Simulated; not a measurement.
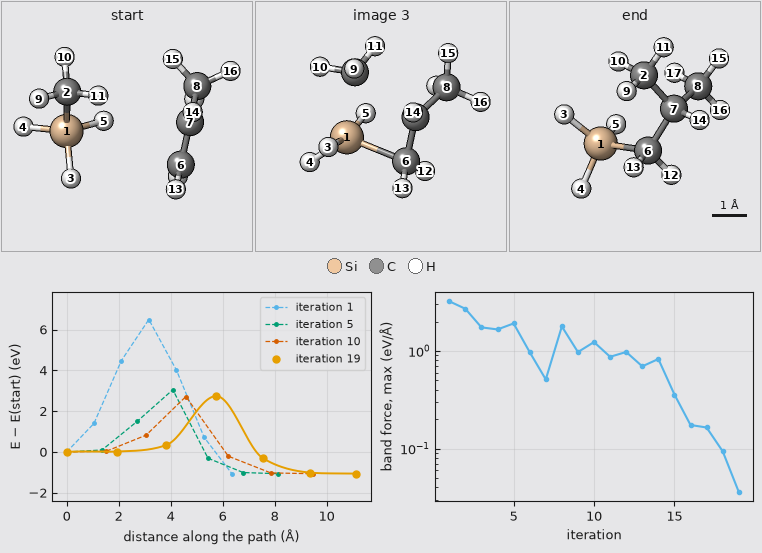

A search for the minimum-energy path of C4H12Si, made up at the start of CH₆Si and C3H6 by the nudged elastic band. Images are numbered from 0 (start) to 6 (end). The plot follows the band through its iterations. Style: ball-and-stick. Shown face on.

These are results of an electronic-structure code, RKS PBE0-D4/def2-SVP, not measurements. Settings: 5 movable images; climbing image.

How did the profile develop, and is the result final?

The run is converged, with reservations. The band converged in 19 iterations. The largest component of the band force went from 3.2 to 0.036 eV/Å. The climbing image converged on the top of the path. The largest force component is 0.35 eV/Å at the start and 0.24 eV/Å at the end; unless such forces sit on atoms held in place, that end is no minimum, and the barrier measured from it can be far off. The first iteration put the highest image at 6.49 eV. The highest point, image 3, lies 2.74 eV above the start and 3.81 eV above the end; the end is at −1.06 eV relative to the start.

Limits of the set-up: the start holds two separate molecules, 2.8 Å apart at their closest, whose relative position is a soft coordinate.

The run behind this (17 atoms in its input) took 2.9 min on 8 threads of Arm Neoverse V1. Launch command: `dft run in.yaml --threads 8 --pin off --events-out ev --progress --plain --max-ram 19148MiB`. The host was shared with other jobs. The program was a development build.
